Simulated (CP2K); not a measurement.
# Near-edge X-ray absorption of maleimide by TDDFT

Where do the core excitations of maleimide lie (N K edge), and which settings decide that?

Program: CP2K 2026.2. Level of theory: linear-response TDDFT with core-valence separation, all-electron GAPW. Results are calculated unless marked as measured.

## (1) Starting point

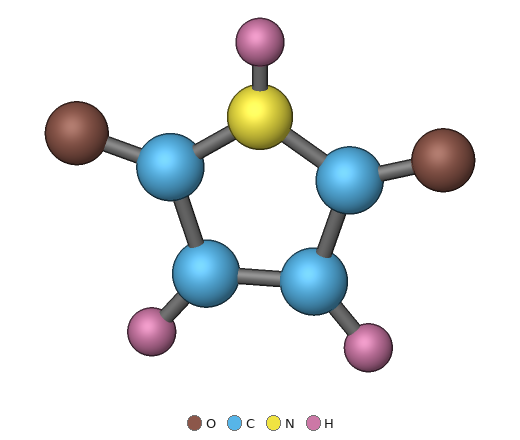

The cell as given, tilted (oxygen brown, carbon blue, nitrogen yellow, hydrogen pink).

Bond lengths: O1–C2 1.215 Å, C2–N3 1.349 Å, N3–C4 1.349 Å, C4–O5 1.215 Å, C4–C6 1.466 Å, C2–C7 1.466 Å, C6–C7 1.335 Å, N3–H8 1.006 Å, C6–H9 1.075 Å, C7–H10 1.075 Å. Angles: O1–C2–N3 128.0°, O1–C2–C7 125.0°, N3–C2–C7 107.0°, C2–N3–C4 110.8°, C2–N3–H8 124.6°, C4–N3–H8 124.6°, N3–C4–O5 128.0°, N3–C4–C6 107.0°, O5–C4–C6 125.0°, C4–C6–C7 107.6°, C4–C6–H9 123.6°, C7–C6–H9 128.8°, C2–C7–C6 107.6°, C2–C7–H10 123.6°.

## (2) Geometry

The start structure is a rough guess, built from the bonding pattern.

run.inp reads:

```
&GLOBAL
  PROJECT mol
  RUN_TYPE GEO_OPT
  PRINT_LEVEL LOW
  PREFERRED_DIAG_LIBRARY SCALAPACK
&END GLOBAL
&MOTION
  &GEO_OPT
    OPTIMIZER BFGS
    MAX_ITER 60
    MAX_FORCE 6.0E-4
    MAX_DR 6.0E-3
    RMS_DR 3.0E-3
  &END GEO_OPT
&END MOTION
&FORCE_EVAL
  &DFT
    BASIS_SET_FILE_NAME BASIS_MOLOPT_UZH
    POTENTIAL_FILE_NAME POTENTIAL_UZH
    CHARGE 0
    &MGRID
      CUTOFF 320
      REL_CUTOFF 40
    &END MGRID
    &SCF
      EPS_SCF 1.0E-6
      MAX_SCF 60
    &END SCF
    &XC
      &XC_FUNCTIONAL PBE
      &END XC_FUNCTIONAL
    &END XC
  &END DFT
  &SUBSYS
    &CELL
      ABC 12 12 12
      PERIODIC XYZ
    &END CELL
    &TOPOLOGY
      &CENTER_COORDINATES
      &END CENTER_COORDINATES
    &END TOPOLOGY
    &COORD
      O     2.366900   -0.343300    0.124100
      C     1.169900   -0.144400    0.063500
      N     0.520300    1.036400    0.120000
      C    -0.812600    0.856000    0.018900
      O    -1.684900    1.701500    0.033100
      C    -1.041000   -0.586100   -0.116000
      C     0.150500   -1.187400   -0.089300
      H     0.969200    1.930400    0.223400
      H    -2.016600   -1.027200   -0.215700
      H     0.378300   -2.235900   -0.162000
    &END COORD
    &KIND O
      BASIS_SET TZV2P-MOLOPT-PBE-GTH-q6
      POTENTIAL GTH-PBE-q6
    &END KIND
    &KIND C
      BASIS_SET TZV2P-MOLOPT-PBE-GTH-q4
      POTENTIAL GTH-PBE-q4
    &END KIND
    &KIND N
      BASIS_SET TZV2P-MOLOPT-PBE-GTH-q5
      POTENTIAL GTH-PBE-q5
    &END KIND
    &KIND H
      BASIS_SET TZV2P-MOLOPT-PBE-GTH-q1
      POTENTIAL GTH-PBE-q1
    &END KIND
  &END SUBSYS
&END FORCE_EVAL
```

On the command line:

```
$ OMP_NUM_THREADS=2 cp2k.psmp -i run.inp -o run.out
```

Numbers of over 12 decimals in the logs are rounded to 6 here.

What it wrote:

```text
 [... set-up and first SCF ...]
    19 DIIS/Diag.  0.16E-05    1.0     0.00000087       -66.5148150642  9.95E-13
  *** SCF run converged in    19 steps ***
  Electronic density on regular grids:        -36.0000000202       -0.0000000202
  Core density on regular grids:               35.9999999980       -0.0000000020
  Total charge density on r-space grids:       -0.0000000222
  Total charge density g-space grids:          -0.0000000222
  Overlap energy of the core charge distribution:               2.95333e-06
[...]
Total charge density on r-space grids:        0.0000000670
  Total charge density g-space grids:           0.0000000670
  Overlap energy of the core charge distribution:               2.27376e-06
  Self energy of the core charge distribution:               -165.476623
  Core Hamiltonian energy:                                     49.101016
  Hartree energy:                                              67.366108
  Exchange-correlation energy:                                -17.513915
  Total energy:                                               -66.523412
 ENERGY| Total FORCE_EVAL ( QS ) energy [hartree]            -66.523412
```

The job ended after 4.8 min (2 threads of Arm Neoverse V2, shared host; peak memory 0.99 GiB; 8.1 min of CPU time).

The optimisation converged. Bond lengths (Å): O1–C2 1.222, C2–N3 1.402, C2–C7 1.503, N3–C4 1.402, C4–O5 1.222, C4–C6 1.502, C6–C7 1.342, C–H 1.086, N–H 1.015.

## (3) N K edge, PBEh(45%), aug-cc-pVDZ

One atom of each bonding pattern is excited: N3 (bonded to 2 C and H).

run.inp reads:

```
&GLOBAL
  PROJECT mol
  RUN_TYPE ENERGY
  PRINT_LEVEL LOW
  PREFERRED_DIAG_LIBRARY SCALAPACK
&END GLOBAL
&FORCE_EVAL
  &DFT
    BASIS_SET_FILE_NAME EMSL_BASIS_SETS
    POTENTIAL_FILE_NAME POTENTIAL
    AUTO_BASIS RI_XAS MEDIUM
    CHARGE 0
    &MGRID
      CUTOFF 300
      REL_CUTOFF 50
      NGRIDS 5
    &END MGRID
    &QS
      METHOD GAPW
    &END QS
    &POISSON
      PERIODIC NONE
      PSOLVER WAVELET
    &END POISSON
    &SCF
      SCF_GUESS ATOMIC
      EPS_SCF 1.0E-07
      MAX_SCF 60
    &END SCF
    &XC
      &XC_FUNCTIONAL
        &HYB_GGA_XC_PBEH
          _BETA 0.45
        &END HYB_GGA_XC_PBEH
      &END XC_FUNCTIONAL
      &HF
        FRACTION 0.45
        &MEMORY
          MAX_MEMORY 3600
        &END MEMORY
      &END HF
    &END XC
    &XAS_TDP
      &DONOR_STATES
        DEFINE_EXCITED BY_INDEX
        ATOM_LIST 3
        STATE_TYPES 1s
        N_SEARCH 7
        LOCALIZE
      &END DONOR_STATES
      TAMM_DANCOFF T
      N_EXCITED 30
      GRID N 150 200
      &KERNEL
        RI_REGION 3
        &XC_FUNCTIONAL
          &HYB_GGA_XC_PBEH
            _BETA 0.45
          &END HYB_GGA_XC_PBEH
        &END XC_FUNCTIONAL
        &EXACT_EXCHANGE
          FRACTION 0.45
        &END EXACT_EXCHANGE
      &END KERNEL
    &END XAS_TDP
    &LOCALIZE
    &END LOCALIZE
  &END DFT
  &SUBSYS
    &CELL
      ABC 13 13 13
      PERIODIC NONE
    &END CELL
    &TOPOLOGY
      &CENTER_COORDINATES
      &END CENTER_COORDINATES
    &END TOPOLOGY
    &COORD
      O     2.415673   -0.358120    0.129954
      C     1.207104   -0.187351    0.064408
      N     0.544221    1.045887    0.129388
      C    -0.844243    0.883995    0.020930
      O    -1.675532    1.779056    0.041169
      C    -1.065313   -0.594511   -0.122584
      C     0.123458   -1.216673   -0.098123
      H     1.010499    1.940794    0.237422
      H    -2.061286   -1.015979   -0.225978
      H     0.345419   -2.277097   -0.176586
    &END COORD
    &KIND O
      BASIS_SET aug-cc-pVDZ
      POTENTIAL ALL
    &END KIND
    &KIND C
      BASIS_SET aug-cc-pVDZ
      POTENTIAL ALL
    &END KIND
    &KIND N
      BASIS_SET aug-cc-pVDZ
      POTENTIAL ALL
    &END KIND
    &KIND H
      BASIS_SET aug-cc-pVDZ
      POTENTIAL ALL
    &END KIND
  &END SUBSYS
&END FORCE_EVAL
```

What it wrote:

```text
[banner, memory and clock lines left out]
 [... set-up lines ...]
 [... banner ...]
 TOTAL NUMBERS AND MAXIMUM NUMBERS
  Total number of            - Atomic kinds:                                   4
                             - Atoms:                                         10
                             - Shell sets:                                    71
                             - Shells:                                        78
                             - Primitive Cartesian functions:                140
                             - Cartesian basis functions:                    202
                             - Spherical basis functions:                    188
  Maximum angular momentum of the orbital basis functions:                     2
 SCF PARAMETERS         Density guess:                                    ATOMIC
                        max_scf:                                              60
                        max_scf_history:                                       0
                        max_diis:                                              4
                        eps_scf:                                        1.00E-07
                        eps_scf_history:                                0.00E+00
                        eps_diis:                                       1.00E-01
                        eps_eigval:                                     1.00E-05
                        level_shift [a.u.]:                             0.000000
                        Mixing method:                           DIRECT_P_MIXING
                        No outer SCF
 Extrapolation method: initial_guess
 Number of electrons:                                                         50
 Number of occupied orbitals:                                                 25
 Number of molecular orbitals:                                                25
 Number of orbital functions:                                                188
 Number of independent orbital functions:                                    188
 SCF WAVEFUNCTION OPTIMIZATION
  Step     Update method      Time    Convergence         Total energy    Change
     1 P_Mix/Diag. 0.40E+00   13.2     1.16475891      -361.0775933331 -3.61E+02
     2 P_Mix/Diag. 0.40E+00    2.6     0.65748579      -360.0527384363  1.02E+00
     3 P_Mix/Diag. 0.40E+00    2.7     0.36693936      -359.5836042146  4.69E-01
     4 P_Mix/Diag. 0.40E+00    2.6     0.20778026      -359.3571009893  2.27E-01
     5 P_Mix/Diag. 0.40E+00    2.6     0.11761983      -359.2416524291  1.15E-01
     6 P_Mix/Diag. 0.40E+00    2.6     0.06649125      -359.1799937254  6.17E-02
     7 DIIS/Diag.  0.33E-02    2.6     0.05722817      -359.1458426793  3.42E-02
     8 DIIS/Diag.  0.94E-03    2.6     0.00059938      -359.0989413794  4.69E-02
     9 DIIS/Diag.  0.14E-02    2.6     0.00143716      -359.0989387722  2.61E-06
    10 DIIS/Diag.  0.12E-02    2.6     0.00136723      -359.0989419626 -3.19E-06
    11 DIIS/Diag.  0.12E-03    2.6     0.00013553      -359.0989444030 -2.44E-06
    12 DIIS/Diag.  0.57E-04    2.7     0.00002815      -359.0989444179 -1.49E-08
    13 DIIS/Diag.  0.17E-04    2.7     0.00001351      -359.0989444195 -1.67E-09
    14 DIIS/Diag.  0.16E-05    2.7     0.00000140      -359.0989444198 -2.16E-10
    15 DIIS/Diag.  0.63E-06    2.6     0.00000064      -359.0989444198 -4.04E-12
    16 DIIS/Diag.  0.14E-06    2.7     0.00000016      -359.0989444198 -1.19E-12
    17 DIIS/Diag.  0.92E-07    2.7     0.00000008      -359.0989444198  5.68E-14
  *** SCF run converged in    17 steps ***
  Electronic density on regular grids:        -37.0055090484       12.9944909516
  Core density on regular grids:               50.0000000000       -0.0000000000
  Hard and soft densities (Lebedev):         -245.1991689248     -232.2046773746
  Total Rho_soft + Rho1_hard - Rho1_soft      -50.0000005985
  Total charge density (r-space):              -0.0000005985
  Total Rho_soft + Rho0_soft (g-space):        -0.0000006794
  Overlap energy of the core charge distribution:               9.17298e-06
  Self energy of the core charge distribution:               -314.302226
  Core Hamiltonian energy:                                    -48.445392
  Hartree energy:                                             108.072556
  Exchange-correlation energy:                                -10.722511
  Hartree-Fock Exchange energy:                               -20.163575
  GAPW| Exc from hard and soft atomic rho1:                   -15.585598
  GAPW| local Eh = 1 center integrals:                        -57.952207
  Total energy:                                              -359.098944
  !===========================================================================!
  !                              XAS TDP                                      !
  !    Starting TDDFPT driven X-rays absorption spectroscopy calculations     !
  !===========================================================================!
  # Create and initialize the XAS_TDP environment
 LOCALIZE| The spread relative to a set of orbitals is computed
 LOCALIZE| Orbitals to be localized: Those with index between          1 and        7
 LOCALIZE| Spread defined by the Berry phase operator
 LOCALIZE| Optimal unitary transformation generated by Jacobi algorithm
  XAS_TDP| Reference calculation: Restricted Closed-Shell Kohn-Sham
  XAS_TDP| Tamm-Dancoff Approximation (TDA): On
  XAS_TDP| Transition Dipole Representation: VELOCITY
  XAS_TDP| EPS_PGF_XAS: 1.0E-05 (= EPS_PGF_ORB)
  XAS_TDP| EPS_FILTER: 1.0E-10
  XAS_TDP| Radial Grid(s) Info: Kind,  na,  nr
                                   N, 150, 200
  XAS_TDP| RI Region's Radius:  3.00 Ang
  XAS_TDP| XC Kernel Functional(s) used for the kernel:
 [... set-up lines ...]
  XAS_TDP| Exact Exchange Kernel: Yes
  EXACT_EXCHANGE| Scale: 0.450
  EXACT_EXCHANGE| Potential : Coulomb
  EXACT_EXCHANGE| EPS_SCREENING: 1.0E-08
  XAS_TDP| Overlap matrix occupation:  1.00
  # Localizing core orbitals for better identification
    Spread Functional     sum_in -w_i ln(|z_in|^2)    sum_in w_i(1-|z_in|^2)
                          sum_in w_i(1-|z_in|^2)/n
    Initial Spread (Berry) :                 4.0353405245        3.9224972562
                                             0.5603567509
    Localization by iterative Jacobi rotation
    Localization  for spin   1 converged in      3 iterations
    Spread Functional     sum_in -w_i ln(|z_in|^2)    sum_in w_i(1-|z_in|^2)
                          sum_in w_i(1-|z_in|^2)/n
    Total Spread (Berry) :                   0.5715261853        0.5709869861
                                             0.0815695694
  # Diagonalize localized MOs wrt the KS matrix in the subspace of each excited
    atom for better donor state identification.
  # Assign the relevant subset of the    7  lowest energy MOs to excited atoms
                    Associated    Associated        Distance to   MO spread (Ang^2)
  Spin  MO index    atom index     atom kind    MO center (Ang)   -w_i ln(|z_ij|^2)
     1         3             3             N          1.871E-05           1.986E-02
  # Integrating the xc kernel on the atomic grids ...
      Excited atom, natoms in RI_REGION:
                 3                    8
  # Computing the RI 3-center Coulomb integrals ...
  # Computing the RI 3-center Exchange integrals for batch    1(/   1) of 1 atoms of kind: N
  # Start of calculations for donor state of type 1s for atom   3 of kind N
    The following localized MO(s) have been associated with the donor state(s)
    based on the overlap with the components of a minimal STO basis:
                                             Spin   MO index     overlap(sum)
                                                1          3          0.99336
    The next best overlap for spin 1 is 0.00000 for MO with index    1
    Mulliken population analysis retricted to the associated MO(s) yields:
                                                  Spin  MO index     charge
                                                     1         3      0.993
    Calculations done:
    First singlet XAS excitation energy (eV):                396.789935
  !===========================================================================!
  !     End of TDDFPT driven X-rays absorption spectroscopy calculations      !
  !===========================================================================!
 ENERGY| Total FORCE_EVAL ( QS ) energy [hartree]           -359.098944
```

Run time: 62 s. Hardware: 2 threads; peak memory 2 GiB; 1.8 min of CPU time.

188 basis functions. The leading line of an atom is its first one with 35 % of the strongest within 2.5 eV of its lowest line over the strength cut. The first lines with a strength over 0.0015, states within 0.01 eV together:

```tsv
atom	energy (eV)	states	strength, one atom
N3 (bonded to 2 C and H)	399.23	1	0.0292
	399.56	1	0.0152
	400.83	1	0.0056
	401.69	1	0.0030
	401.87	1	0.0113
	402.92	1	0.0026
	403.01	1	0.0232
```

On this uncorrected scale the thresholds (GW2X ionisation energy less its shift, from the run below) lie at N3 402.2 eV; lines above them are discretised continuum.

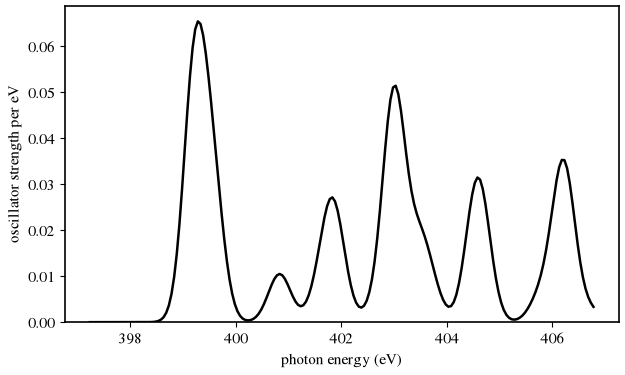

The N K spectrum of all atoms, Gaussian full width 0.5 eV.

## (4) GW2X correction, N K edge

Changed: GW2X switched on. The orbitals of the earlier run with this functional and basis are copied in, so most of the SCF is skipped.

run.inp, as its differences from that of step 3:

```diff
@@ -25,3 +25,3 @@
     &SCF
-      SCF_GUESS ATOMIC
+      SCF_GUESS RESTART
       EPS_SCF 1.0E-07
@@ -64,2 +64,4 @@
       &END KERNEL
+      &GW2X
+      &END GW2X
     &END XAS_TDP
```

What it wrote:

```text
 [... SCF ...]
 Total energy:                                              -359.098944
 [...]
  # Start of calculations for donor state of type 1s for atom   3 of kind N
    The following localized MO(s) have been associated with the donor state(s)
    based on the overlap with the components of a minimal STO basis:
                                             Spin   MO index     overlap(sum)
                                                1          3          0.99336
    The next best overlap for spin 1 is 0.00000 for MO with index    1
    Mulliken population analysis retricted to the associated MO(s) yields:
                                                  Spin  MO index     charge
                                                     1         3      0.993
    - GW2X correction for donor MO with spin  1 and MO index    3:
                             iteration                convergence (eV)
                                     1                       14.682886
                                     2                        3.092730
                                     3                        0.053365
                                     4                        0.000014
      Final GW2X shift for this donor MO (eV):   4.941270
    Calculations done:
    First singlet XAS excitation energy (eV):                401.731205
    Ionization potentials for XPS (GW2X):                    407.150873
  !===========================================================================!
  !     End of TDDFPT driven X-rays absorption spectroscopy calculations      !
  !===========================================================================!
 ENERGY| Total FORCE_EVAL ( QS ) energy [hartree]           -357.435204
```

Wall time 22 s (2 threads); peak memory 2 GiB.

The closing ENERGY line (-357.435 Ha) differs from the SCF total energy (-359.099 Ha); it is printed after the GW2X step and isn't used here.

Against PBEh(45%) in aug-cc-pVDZ, the leading line moves by +4.94 eV, to 404.17 eV.

```tsv
atom	GW2X shift (eV)	core ionisation energy (eV)	leading line (eV)	term value (eV)
N3	4.94	407.15	404.17	2.98
```

## (5) Another functional, N K edge

Changed: functional from PBEh(45%) to BHandHLYP.

run.inp, as its differences from that of step 3:

```diff
@@ -31,8 +31,7 @@
       &XC_FUNCTIONAL
-        &HYB_GGA_XC_PBEH
-          _BETA 0.45
-        &END HYB_GGA_XC_PBEH
+        &HYB_GGA_XC_BHANDHLYP
+        &END HYB_GGA_XC_BHANDHLYP
       &END XC_FUNCTIONAL
       &HF
-        FRACTION 0.45
+        FRACTION 0.5
         &MEMORY
@@ -56,8 +55,7 @@
         &XC_FUNCTIONAL
-          &HYB_GGA_XC_PBEH
-            _BETA 0.45
-          &END HYB_GGA_XC_PBEH
+          &HYB_GGA_XC_BHANDHLYP
+          &END HYB_GGA_XC_BHANDHLYP
         &END XC_FUNCTIONAL
         &EXACT_EXCHANGE
-          FRACTION 0.45
+          FRACTION 0.5
         &END EXACT_EXCHANGE
```

What it wrote:

```text
 [... SCF ...]
 Total energy:                                              -359.283798
 [...]
  # Start of calculations for donor state of type 1s for atom   3 of kind N
    The following localized MO(s) have been associated with the donor state(s)
    based on the overlap with the components of a minimal STO basis:
                                             Spin   MO index     overlap(sum)
                                                1          3          0.99332
    The next best overlap for spin 1 is 0.00000 for MO with index    1
    Mulliken population analysis retricted to the associated MO(s) yields:
                                                  Spin  MO index     charge
                                                     1         3      0.993
    Calculations done:
    First singlet XAS excitation energy (eV):                399.418157
  !===========================================================================!
  !     End of TDDFPT driven X-rays absorption spectroscopy calculations      !
  !===========================================================================!
 ENERGY| Total FORCE_EVAL ( QS ) energy [hartree]           -359.283798
```

Wall time 61 s (2 threads); peak memory 1.9 GiB.

Against PBEh(45%) in aug-cc-pVDZ, the leading line moves by +2.40 eV, to 401.63 eV; the strength of N3's goes from 0.0292 to 0.0314. The next line of N3 over the strength cut lies 0.04 eV higher, against 0.33.

[end of part 1 of 2]

[Banner, clock and machine lines of the logs are left out without a mark of their own.]

[Logs are printed without paths, hosts, clocks, repeated set-up lines and the standing remarks that a program may print on its own settings, such as how far it seeks lower states.]

[Hosts, paths, dates, database ids (printed as entryN), source tags and the programs' standing remarks are cut or masked in the printed files.]
